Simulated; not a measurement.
# WS: one candidate structure, part 2 of 3

Where does WS go from the start given, hexagonal BN type (P6_3/mmc, No. 194)?

DFT PBE, scalar-relativistic, plane waves, PAW. Earlier steps stand in the parts before.

**4. Coarse relaxation**

Contents of input.yaml:

```yaml
crystal:
  lattice:
    - [3.98144292, 0.0, 0.0]
    - [-1.99072146, 3.4480307124, 0.0]
    - [0.0, 0.0, 5.2019121334]
  atoms:
    - { symbol: W, position: [0.3333333333, 0.6666666667, 0.25] }
    - { symbol: W, position: [0.6666666667, 0.3333333333, 0.75] }
    - { symbol: S, position: [0.3333333333, 0.6666666667, 0.75] }
    - { symbol: S, position: [0.6666666667, 0.3333333333, 0.25] }
basis:
  ecutwfc: 420
kpoints:
  mp_grid: { grid: [6, 6, 4] }
hamiltonian:
  xc: pbe
scf:
  occupations: { method: gaussian, width: 0.1 }
  lower_state_search: "off"
output:
  forces: true
  stress: true
  eigenvalues: true
relax:
  adjacent_minimum: "off"
  f_tol: 0.04
  max_steps: 70
  cell: { stress_tol: 0.4 }
```

The run is started by

```sh
> dft run input.yaml --threads 1 --pin off --max-ram 2560MiB --backend cpu --events-out ev --progress --plain --runs-dir out
```

The program printed:

```text
Warning: RAYON_NUM_THREADS=1 ignored (pool sized by the plan → 1); use --threads N
Engine: dft, x86_64-unknown-linux-gnu
Pseudopotentials: kind: paw
Pseudopotential: W, paw, valence charge 14, recommended cutoff 420 eV (normal), W.paw
Pseudopotential: S, paw, valence charge 6, recommended cutoff 420 eV (normal), S.paw
Functional definition: PBE
  parameter kappa = 0.804
  parameter beta = 0.06672455060314922
  exchange = pbe_x(kappa = kappa, mu = beta*pi^2/3)
  correlation = pbe_c(beta = beta)
Crystal: 4 atoms, lattice volume = 71.413 Å³
Basis set: ecut = 420 eV, 1409 PW (Γ), exchange–correlation on 54×54×72 points (8 copies of the dense FFT grid, shifted against one another)
Bands: 24, of which v1, the nominal top of the filled ones, is band 20 counted from 1 (19 counted from 0)
Symmetry: 24 space group operations
Space group: P63/mmc (ITA 194), of the structure as read, at distance tolerance 4.1e-5 Å
k-points: 21 of 144
Non-local potential: W, projectors of the file, l = 0: 3, l = 1: 2, l = 2: 2, l = 3: 1
Non-local potential: S, projectors of the file, l = 0: 2, l = 1: 2, l = 2: 2
PAW form: soft (Blöchl's): semilocal exchange-correlation on the pseudo side does not see the compensation charge
PAW one-centre angular grid: W, 590 points (default); XC on 64 Gauss nodes
PAW one-centre angular grid: S, 110 points (default); XC on 64 Gauss nodes
Initial density: superposition of atomic densities (neutral atoms: chi_scale 0, normalization atom), corrected by the library's trained network
Initial wavefunctions: pseudopotential atomic-orbital guess
Functional: x = pbe(κ = 0.804, μ = 0.2195149727645171), c = pbe(β = 0.06672455060314922)
SCF iter   1: F=—  HF=-22571.304301 eV  |F-HF|=—  |Δ(HF+E_count)|=         —  Δρ=4.04e-3  dr2=8.87e-3  ethr=1.77e-3  ⟨swp⟩=5.3  Hψ=2251  notcnv=0
preconditioner: auto → Kerker (q_TF=auto, 2.477 Å⁻¹)  [metal: Δε(μ)=0.038 eV  Ē_g=7.389 eV  σ=0.100 eV  W_gap=0.21  n_scr=22 (ndim 8)  ℏωp=21.5 eV  f_vac=0.002  D(μ)=5.08/eV (n_scr^D=52)]
SCF iter   2: F=—  HF=-22571.302733 eV  |F-HF|=—  |Δ(HF+E_count)|=   1.57e-3  Δρ=2.34e-3  dr2=2.79e-3  ethr=2.22e-5  ⟨swp⟩=2.0  Hψ=733  notcnv=0
SCF iter   3: F=—  HF=-22571.304211 eV  |F-HF|=—  |Δ(HF+E_count)|=   1.48e-3  Δρ=3.09e-4  dr2=7.58e-5  ethr=6.98e-6  ⟨swp⟩=2.0  Hψ=716  notcnv=0
SCF iter   4: F=—  HF=-22571.304314 eV  |F-HF|=—  |Δ(HF+E_count)|=   1.03e-4  Δρ=9.81e-5  dr2=1.21e-5  ethr=1.90e-7  ⟨swp⟩=2.1  Hψ=753  notcnv=0
SCF iter   5: F=—  HF=-22571.304321 eV  |F-HF|=—  |Δ(HF+E_count)|=   7.24e-6  Δρ=3.27e-5  dr2=1.14e-6  ethr=3.04e-8  ⟨swp⟩=2.0  Hψ=707  notcnv=0
SCF iter   6: F=-22571.304321 eV  HF=-22571.304321 eV  |F-HF|=1.50e-8  |Δ(HF+E_count)|=   4.21e-7  Δρ=7.66e-6  dr2=3.59e-8  ethr=2.50e-10  ⟨swp⟩=3.9  Hψ=2211  notcnv=0
SCF 1 converged in 6 iterations: F = -22571.304321 eV  dr2 = 3.59e-8
relax step   1: F+E_penalty+E_count = -22571.30432129 eV  Δ(F+E_penalty+E_count) = +0.000e0 eV  max|allowed force component| = 7.401e-17 eV/Å  Δτ_max = 0.0000 Å  P = +0.027 GPa  Ω = 71.413 Å³  (6 SCF iters, dr2 threshold 1.00e-7 eV, accepted)
Crystal: 4 atoms, lattice volume = 70.010 Å³
Basis set: ecut = 420 eV, 1385 PW (Γ), exchange–correlation on 54×54×72 points (8 copies of the dense FFT grid, shifted against one another)
Initial density: handed on by an earlier stage of this run
Initial wavefunctions: those handed on with the density
iter 1 solved again at ethr=4.57e-5 eV; its pass at ethr=3.10e-3 eV (dr2=1.83e-2 eV) is discarded
SCF iter   1: F=—  HF=-22571.446967 eV  |F-HF|=—  |Δ(HF+E_count)|=         —  Δρ=6.06e-3  dr2=1.95e-2  ethr=4.57e-5  ⟨swp⟩=1.7  Hψ=3107  notcnv=0
preconditioner: auto → Resta (q_TF=auto, 2.485 Å⁻¹)  ε∞=9.4  [insulator: Δε(μ)=0.270 eV  Ē_g=7.483 eV  σ=0.100 eV  W_gap=0.69  n_scr=20 (ndim 8)  ℏωp=21.7 eV  f_vac=0.000  D(μ)=4.13/eV (n_scr^D=40)  ε∞_Penn≈9.4]
SCF iter   2: F=—  HF=-22571.441733 eV  |F-HF|=—  |Δ(HF+E_count)|=   5.23e-3  Δρ=3.37e-3  dr2=6.23e-3  ethr=4.57e-5  ⟨swp⟩=1.0  Hψ=506  notcnv=0
SCF iter   3: F=—  HF=-22571.439381 eV  |F-HF|=—  |Δ(HF+E_count)|=   2.35e-3  Δρ=2.62e-4  dr2=3.37e-5  ethr=1.56e-5  ⟨swp⟩=2.0  Hψ=703  notcnv=0
SCF iter   4: F=—  HF=-22571.439502 eV  |F-HF|=—  |Δ(HF+E_count)|=   1.21e-4  Δρ=7.54e-5  dr2=5.64e-6  ethr=8.42e-8  ⟨swp⟩=2.4  Hψ=854  notcnv=0
SCF iter   5: F=—  HF=-22571.439502 eV  |F-HF|=—  |Δ(HF+E_count)|=   1.33e-7  Δρ=2.08e-5  dr2=4.42e-7  ethr=1.41e-8  ⟨swp⟩=2.3  Hψ=676  notcnv=0
SCF iter   6: F=-22571.439503 eV  HF=-22571.439503 eV  |F-HF|=1.64e-8  |Δ(HF+E_count)|=   1.38e-7  Δρ=5.75e-6  dr2=2.86e-8  ethr=1.00e-9  ⟨swp⟩=5.1  Hψ=2024  notcnv=0
SCF 2 converged in 6 iterations: F = -22571.439503 eV  dr2 = 2.86e-8
relax step   2: F+E_penalty+E_count = -22571.43950260 eV  Δ(F+E_penalty+E_count) = -1.352e-1 eV  max|allowed force component| = 7.401e-17 eV/Å  Δτ_max = 0.0000 Å  P = +1.524 GPa  Ω = 70.010 Å³  energy of the carried Pulay correction = +2.983e-4 eV  (6 SCF iters, dr2 threshold 4.00e-7 eV, accepted)
Crystal: 4 atoms, lattice volume = 71.030 Å³
iter 1 solved again at ethr=4.17e-6 eV; its pass at ethr=3.10e-3 eV (dr2=1.67e-3 eV) is discarded
SCF iter   1: F=—  HF=-22571.443624 eV  |F-HF|=—  |Δ(HF+E_count)|=         —  Δρ=1.63e-3  dr2=1.69e-3  ethr=4.17e-6  ⟨swp⟩=2.1  Hψ=3025  notcnv=0
preconditioner: auto → Resta (q_TF=auto, 2.479 Å⁻¹)  ε∞=9.5  [insulator: Δε(μ)=0.264 eV  Ē_g=7.396 eV  σ=0.100 eV  W_gap=0.76  n_scr=20 (ndim 8)  ℏωp=21.6 eV  f_vac=0.000  D(μ)=4.17/eV (n_scr^D=40)  ε∞_Penn≈9.5]
SCF iter   2: F=—  HF=-22571.443200 eV  |F-HF|=—  |Δ(HF+E_count)|=   4.23e-4  Δρ=9.20e-4  dr2=5.72e-4  ethr=4.17e-6  ⟨swp⟩=1.0  Hψ=504  notcnv=0
SCF iter   3: F=—  HF=-22571.442998 eV  |F-HF|=—  |Δ(HF+E_count)|=   2.02e-4  Δρ=1.22e-4  dr2=2.11e-5  ethr=1.43e-6  ⟨swp⟩=2.0  Hψ=717  notcnv=0
SCF iter   4: F=—  HF=-22571.443121 eV  |F-HF|=—  |Δ(HF+E_count)|=   1.23e-4  Δρ=5.02e-5  dr2=3.18e-6  ethr=5.27e-8  ⟨swp⟩=2.2  Hψ=736  notcnv=0
iter 5 did not close the SCF: its close was put off for the readings that it lacked (scf_convergence_deferred on its scf_iter line)
SCF iter   5: F=-22571.443121 eV  HF=-22571.443121 eV  |F-HF|=9.29e-8  |Δ(HF+E_count)|=   4.78e-7  Δρ=1.26e-5  dr2=9.89e-8  ethr=7.96e-9  ⟨swp⟩=2.0  Hψ=700  notcnv=0
SCF iter   6: F=-22571.443122 eV  HF=-22571.443121 eV  |F-HF|=8.72e-9  |Δ(HF+E_count)|=   1.06e-7  Δρ=3.47e-6  dr2=7.47e-9  ethr=2.47e-10  ⟨swp⟩=2.1  Hψ=1712  notcnv=0
SCF 3 converged in 6 iterations: F = -22571.443122 eV  dr2 = 7.47e-9
relax step   3: F+E_penalty+E_count = -22571.44312151 eV  Δ(F+E_penalty+E_count) = -3.619e-3 eV  max|allowed force component| = 7.401e-17 eV/Å  Δτ_max = 0.0000 Å  P = -1.041 GPa  Ω = 71.030 Å³  energy of the carried Pulay correction = +5.609e-5 eV  (6 SCF iters, dr2 threshold 4.00e-7 eV, accepted)
Crystal: 4 atoms, lattice volume = 70.562 Å³
iter 1 solved again at ethr=4.52e-7 eV; its pass at ethr=3.10e-3 eV (dr2=1.81e-4 eV) is discarded
SCF iter   1: F=—  HF=-22571.444645 eV  |F-HF|=—  |Δ(HF+E_count)|=         —  Δρ=4.01e-4  dr2=1.44e-4  ethr=4.52e-7  ⟨swp⟩=2.4  Hψ=2812  notcnv=0
preconditioner: auto → Resta (q_TF=auto, 2.482 Å⁻¹)  ε∞=9.5  [insulator: Δε(μ)=0.266 eV  Ē_g=7.437 eV  σ=0.100 eV  W_gap=0.76  n_scr=20 (ndim 8)  ℏωp=21.7 eV  f_vac=0.000  D(μ)=4.16/eV (n_scr^D=40)  ε∞_Penn≈9.5]
SCF iter   2: F=—  HF=-22571.444734 eV  |F-HF|=—  |Δ(HF+E_count)|=   8.85e-5  Δρ=2.33e-4  dr2=5.30e-5  ethr=3.60e-7  ⟨swp⟩=1.0  Hψ=504  notcnv=0
SCF iter   3: F=—  HF=-22571.444715 eV  |F-HF|=—  |Δ(HF+E_count)|=   1.90e-5  Δρ=4.49e-5  dr2=3.20e-6  ethr=1.32e-7  ⟨swp⟩=2.2  Hψ=692  notcnv=0
iter 4 did not close the SCF: its close was put off for the readings that it lacked (scf_convergence_deferred on its scf_iter line)
SCF iter   4: F=-22571.444714 eV  HF=-22571.444714 eV  |F-HF|=6.49e-8  |Δ(HF+E_count)|=   3.84e-7  Δρ=1.84e-5  dr2=3.24e-7  ethr=7.99e-9  ⟨swp⟩=2.0  Hψ=712  notcnv=0
iter 5 did not close the SCF: its close was put off for the readings that it lacked (scf_convergence_deferred on its scf_iter line)
SCF iter   5: F=-22571.444714 eV  HF=-22571.444714 eV  |F-HF|=1.12e-8  |Δ(HF+E_count)|=   1.15e-7  Δρ=5.28e-6  dr2=1.69e-8  ethr=8.11e-10  ⟨swp⟩=2.0  Hψ=700  notcnv=0
SCF iter   6: F=-22571.444714 eV  HF=-22571.444714 eV  |F-HF|=7.64e-10  |Δ(HF+E_count)|=   1.47e-8  Δρ=1.09e-6  dr2=7.98e-10  ethr=4.22e-11  ⟨swp⟩=1.9  Hψ=1495  notcnv=0
SCF 4 converged in 6 iterations: F = -22571.444714 eV  dr2 = 7.98e-10
relax step   4: F+E_penalty+E_count = -22571.44471433 eV  Δ(F+E_penalty+E_count) = -1.593e-3 eV  max|allowed force component| = 3.990e-17 eV/Å  Δτ_max = 0.0000 Å  P = +0.059 GPa  Ω = 70.562 Å³  energy of the carried Pulay correction = +1.648e-4 eV  (6 SCF iters, dr2 threshold 4.00e-7 eV, accepted)
Basis set: ecut = 420 eV, 1385 PW (Γ), exchange–correlation on 60×60×72 points (8 copies of the dense FFT grid, shifted against one another)
Initial wavefunctions: pseudopotential atomic-orbital guess (no wavefunctions were taken with the density)
iter 1 solved again at ethr=1.88e-8 eV; its pass at ethr=3.10e-3 eV (dr2=7.51e-6 eV) is discarded
SCF iter   1: F=—  HF=-22571.444522 eV  |F-HF|=—  |Δ(HF+E_count)|=         —  Δρ=1.33e-4  dr2=6.28e-7  ethr=1.88e-8  ⟨swp⟩=4.0  Hψ=4026  notcnv=0
preconditioner: auto → Resta (q_TF=auto, 2.482 Å⁻¹)  ε∞=9.5  [insulator: Δε(μ)=0.266 eV  Ē_g=7.435 eV  σ=0.100 eV  W_gap=0.76  n_scr=20 (ndim 8)  ℏωp=21.7 eV  f_vac=0.000  D(μ)=4.16/eV (n_scr^D=40)  ε∞_Penn≈9.5]
SCF iter   2: F=—  HF=-22571.444632 eV  |F-HF|=—  |Δ(HF+E_count)|=   1.10e-4  Δρ=6.78e-5  dr2=1.64e-7  ethr=1.57e-9  ⟨swp⟩=2.3  Hψ=763  notcnv=0
iter 3 did not close the SCF: its close was put off for the readings that it lacked (scf_convergence_deferred on its scf_iter line)
SCF iter   3: F=-22571.444650 eV  HF=-22571.444650 eV  |F-HF|=1.85e-9  |Δ(HF+E_count)|=   1.79e-5  Δρ=1.87e-6  dr2=6.23e-10  ethr=4.09e-10  ⟨swp⟩=2.9  Hψ=937  notcnv=0
iter 4 did not close the SCF: its close was put off for the readings that it lacked (scf_convergence_deferred on its scf_iter line)
SCF iter   4: F=-22571.444650 eV  HF=-22571.444650 eV  |F-HF|=1.35e-10  |Δ(HF+E_count)|=   1.80e-9  Δρ=2.62e-7  dr2=1.14e-11  ethr=1.56e-12  ⟨swp⟩=2.5  Hψ=874  notcnv=0
iter 5 did not close the SCF: its close was put off for the readings that it lacked (scf_convergence_deferred on its scf_iter line)
SCF iter   5: F=-22571.444650 eV  HF=-22571.444650 eV  |F-HF|=0.00e0  |Δ(HF+E_count)|=  1.31e-10  Δρ=4.06e-8  dr2=6.37e-13  ethr=1.00e-12  ⟨swp⟩=1.0  Hψ=504  notcnv=0
iter 6 did not close the SCF: its close was put off for the readings that it lacked (scf_convergence_deferred on its scf_iter line)
SCF iter   6: F=-22571.444650 eV  HF=-22571.444650 eV  |F-HF|=3.64e-12  |Δ(HF+E_count)|=  7.28e-12  Δρ=7.74e-9  dr2=5.14e-14  ethr=1.00e-12  ⟨swp⟩=1.0  Hψ=504  notcnv=0
SCF iter   7: F=-22571.444650 eV  HF=-22571.444650 eV  |F-HF|=7.28e-12  |Δ(HF+E_count)|=  7.28e-12  Δρ=2.60e-9  dr2=6.45e-15  ethr=1.00e-12  ⟨swp⟩=1.0  Hψ=1092  notcnv=0
SCF 5 converged in 7 iterations: F = -22571.444650 eV  dr2 = 6.45e-15
relax step   5: F+E_penalty+E_count = -22571.44464966 eV  Δ(F+E_penalty+E_count) = +6.468e-5 eV  max|allowed force component| = 3.990e-17 eV/Å  Δτ_max = 0.0000 Å  P = +0.058 GPa  Ω = 70.562 Å³  stress off target by 2.20e-1 GPa  SCF on the basis re-selected at this cell (its energy is not comparable with the rows above)  (7 SCF iters)
basis re-selected at this cell: Δ(F+E_penalty+E_count) = +6.468e-5 eV, ΔP = -0.001 GPa vs the last step (what re-selecting the basis moved, of the pressure what is left beyond the Pulay correction that the steps carried, after the strain that the cell walked since its last selection, with what the two solves' SCF thresholds leave and, on support functions, any second-order correction that the steps lacked; it is no measure of the basis error at this ecutwfc). The dense FFT grid was sized anew with the basis: this SCF ran on 30×30×36 points, the steps before it on 27×27×36, so part of this shift can come from that change (see relax.cell in the input reference). This SCF's stress stands 2.20e-1 GPa from its target on what of the cell is left free (relax.cell.stress_tol is 4.00e-1 GPa) and its largest allowed force component is 3.99e-17 eV/Å (relax.f_tol is 4.00e-2 eV/Å): within both
SCF converged after 7 iterations
Free energy (F): -22571.444650 eV
Harris-Foulkes:  -22571.444650 eV  (|F-HF|=7.28e-12)
Internal energy: -22571.423830 eV  (E = F + TS)
E sigma→0 (E₀):  -22571.434240 eV
Entropy (-TS):   -0.020819 eV (-5.205 meV/atom)
Fermi energy:    15.034532 eV
--- Per-component energies (eV) ---
  E_band       = -321.413873
  E_kinetic    = 1126.289991
  E_local      = -2188.521903  (includes V_loc(G=0)·N_el)
  E_nonlocal   = 60.799370
  E_hartree    = 798.309916
  E_xc         = -728.717501
  E_vxc        = -653.757438  (∫ρ·V_xc dr)
  E_paw        = -18327.800837  (= ΣΔE_a)
  E_vpaw       = -262.843612  (= ΣTr[D̂ρ^β])
  E_aug_tail   = -0.000110  (compensation charges beyond the density's cutoff)
  E_ewald      = -3311.782755
  E_smearing   = -0.020819  (= −TS)
  E_closure    = 0.000000  (closes the sum)
  Σ components = -22571.444650   (vs F -22571.444650, Δ=0.00e0)
--- Forces (eV/Å), atoms counted from 1 ---
  atom   1  W      0.00000000    -0.00000000     0.00000000
  atom   2  W      0.00000000     0.00000000    -0.00000000
  atom   3  S      0.00000000     0.00000000    -0.00000000
  atom   4  S      0.00000000     0.00000000     0.00000000
  max |Σ_I F_I| component: 1.85e-17 eV/Å
--- Stress (GPa, compression-positive) ---
       -0.023212       0.000000       0.000000
       -0.000000      -0.023212       0.000000
        0.000000       0.000000       0.220152
  P = ⅓ Tr σ = 0.0579 GPa (0.579 kbar)
--- Band table (eV; the first three rows and the last of 21) ---
  k-point 0: bands = ["-59.6686", "-59.6591", "-24.1556", "-23.9975", "-23.9975", "-23.9898", "-23.9389", "-23.9389", "-1.7562", "-0.3967", "8.0177", "8.0669", "8.0669", "8.3727", "8.3727", "11.5882", "12.2611", "12.2611", "12.9142", "15.2395", "15.2395", "15.7434", "15.9206", "17.9365"]
  k-point 1: bands = ["-59.6672", "-59.6605", "-24.1334", "-24.0163", "-23.9889", "-23.9889", "-23.9475", "-23.9475", "-1.4521", "-0.4371", "7.4688", "8.0029", "8.0029", "8.1816", "8.1816", "9.2672", "12.9981", "12.9981", "14.5145", "15.3203", "15.3203", "16.7618", "17.5788", "18.2672"]
  k-point 2: bands = ["-59.6638", "-59.6638", "-24.0769", "-24.0769", "-23.9682", "-23.9682", "-23.9682", "-23.9682", "-0.8106", "-0.8106", "7.5240", "7.5240", "7.9803", "7.9803", "7.9803", "7.9803", "14.5125", "14.5125", "14.5125", "14.5125", "15.6622", "15.6622", "18.5635", "18.5635"]
  k-point 20: bands = ["-59.6633", "-59.6633", "-24.1206", "-24.1206", "-23.9862", "-23.9862", "-23.9512", "-23.9512", "-0.0312", "-0.0312", "6.3530", "6.3530", "8.7358", "8.7358", "8.7699", "8.7699", "12.4184", "12.4184", "14.6200", "14.6200", "15.4936", "15.4936", "15.9071", "15.9071"]
--- Relaxed structure (4 steps of the walk, 4 accepted, 1 SCFs on fresh bases) ---
  F+E_penalty+E_count = -22571.44464966 eV   max|allowed force component| = 3.990e-17 eV/Å   (the final SCF, on the basis selected at the relaxed cell)
  cell:  # Å, volume = 70.5623 Å³
    - [4.042649832258223, 0.0, 0.0]
    - [-2.0213249161291116, 3.5010374533405204, 0.0]
    - [0.0, 0.0, 4.985513222354583]
  atoms:
    - { symbol: W, position: [0.3333333333333332, 0.6666666666666664, 0.24999999999999997] }
    - { symbol: W, position: [0.6666666666666664, 0.3333333333333332, 0.7499999999999999] }
    - { symbol: S, position: [0.3333333333333332, 0.6666666666666664, 0.7499999999999999] }
    - { symbol: S, position: [0.6666666666666664, 0.3333333333333332, 0.24999999999999997] }
```

Run time: 5.5 s. Hardware: 1 thread of Intel Xeon Platinum 8488C (Sapphire Rapids), shared host; peak memory 0.42 GiB.

Relaxation path:

| step | energy from step 1 (eV/cell) | largest force component (eV/Å) | pressure (GPa) | volume (Å³) |
| --- | --- | --- | --- | --- |
| 1 | 0.0000 | 0.0000 | 0.03 | 71.41 |
| 2 | -0.1352 | 0.0000 | 1.52 | 70.01 |
| 3 | -0.1388 | 0.0000 | -1.04 | 71.03 |
| 4 | -0.1404 | 0.0000 | 0.06 | 70.56 |
| 5 | -0.1403 | 0.0000 | 0.06 | 70.56 |

Step 1 is the start. Step 5 repeats the geometry before it on a plane-wave basis chosen anew for that cell, so its energy need not be comparable with the rows above.

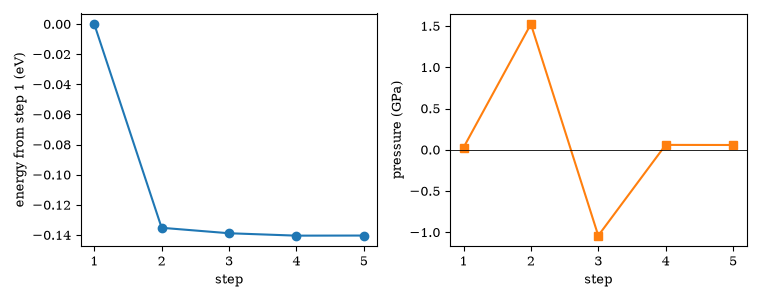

Energy and pressure along the relaxation.

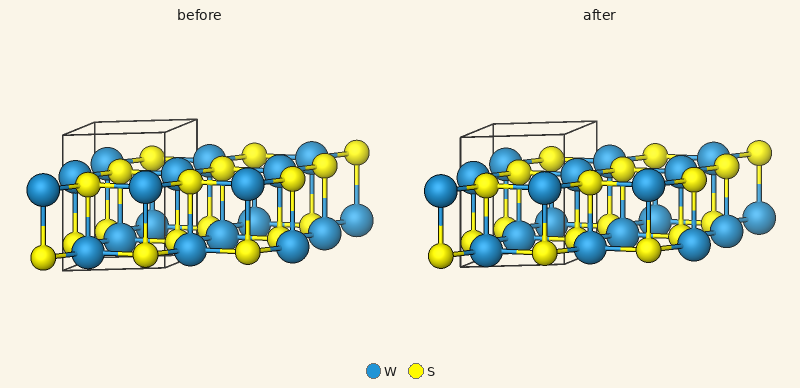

The structure before (left) and after (right) the relaxation, drawn at the same scale.

|  | before | after | change |
| --- | --- | --- | --- |
| a (Å) | 3.981 | 4.043 | +1.5 % |
| b (Å) | 3.981 | 4.043 | +1.5 % |
| c (Å) | 5.202 | 4.986 | -4.2 % |
| volume (Å³/atom) | 17.85 | 17.64 | -1.2 % |
| shortest distance (Å) | 2.299 | 2.334 | +1.5 % |
| space group (0.01 Å) | P6_3/mmc | P6_3/mmc | same |

The run keeps the 24 symmetry operations of the start, so it could not have lowered the symmetry.

[end of part 2 of 3]
